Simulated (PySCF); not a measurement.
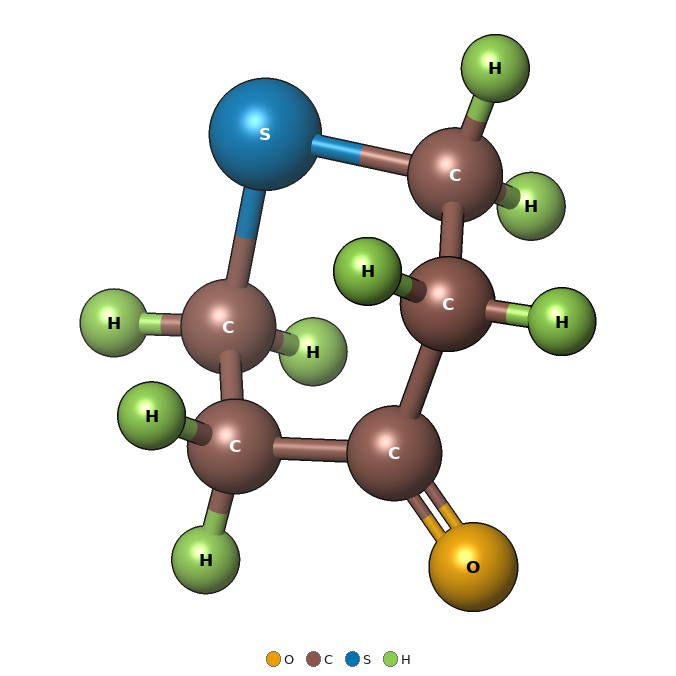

Computed geometry: GFN2-xTB optimisation. No frequency run is at hand to confirm it as a minimum. Properties computed with PBE0/def2-SVPD, gas phase (PySCF 2.14.0). Excitations: vertical, linear response.

What does the calculation give?

The species is C5H8OS (`O=C1CCSCC1`).
- dipole moment: 1.46 D
- HOMO energy (Kohn–Sham orbital): −6.74 eV
- LUMO energy (Kohn–Sham orbital): −0.80 eV
- HOMO–LUMO gap: 5.94 eV
- mean static polarisability: 78.9 bohr³
- lowest vertical singlet excitation: 4.31 eV
- its oscillator strength: 0.000
- brightest of the 6 lowest singlets: 6.40 eV
- its oscillator strength: 0.06

The TDDFT PBE0/def2-SVPD run behind this (15 atoms in its input) took 74 s of wall time on one thread of AMD EPYC, with a peak memory of 0.88 GiB. The host was shared with other jobs.
